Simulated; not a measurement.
# HfN/WSe₂/NbC, plane by plane

A film of WSe₂ between HfN and NbC, with empty space beyond the electrodes. The picture shows the structure after relaxing the atoms with PBE with D3(BJ) dispersion.

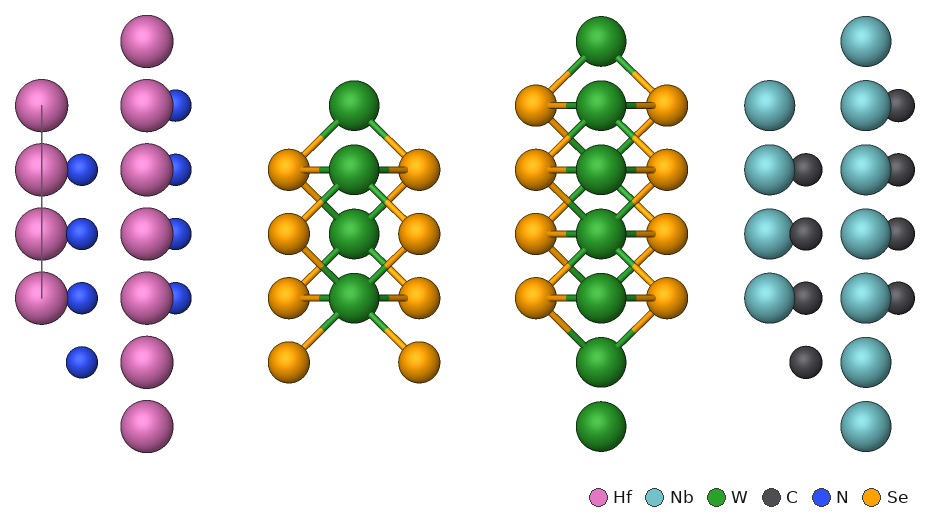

Left to right the picture shows four planes of HfN, six planes that each hold W or Se, and four planes of NbC. From its first to its last plane the WSe₂ film measures 9.72 Å. Next to it the electrodes' nearest planes stand 2.91 Å away on the left and 2.64 Å on the right. To share one net in the plane, the materials are stretched (+) or compressed (−) along the interface: HfN by +3.0 % and NbC by +3.7 %.

| plane | atoms | distance to the next (Å) |
| --- | --- | --- |
| 1 | 1 Hf | 1.03 |
| 2 | 1 N | 1.67 |
| 3 | 1 Hf | 0.74 |
| 4 | 1 N | 2.91 |
| 5 | 1 Se | 1.68 |
| 6 | 1 W | 1.67 |
| 7 | 1 Se | 3.00 |
| 8 | 1 Se | 1.67 |
| 9 | 1 W | 1.70 |
| 10 | 1 Se | 2.64 |
| 11 | 1 Nb | 0.93 |
| 12 | 1 C | 1.54 |
| 13 | 1 Nb | 0.83 |
| 14 | 1 C |  |

Run time: 2.1 min on 4 threads of Arm Neoverse V1, shared host (relaxation of atoms, PBE+D3(BJ), HfNbWCSe2N, 14 atoms, k-mesh 8×8×1, cutoff 420 eV).
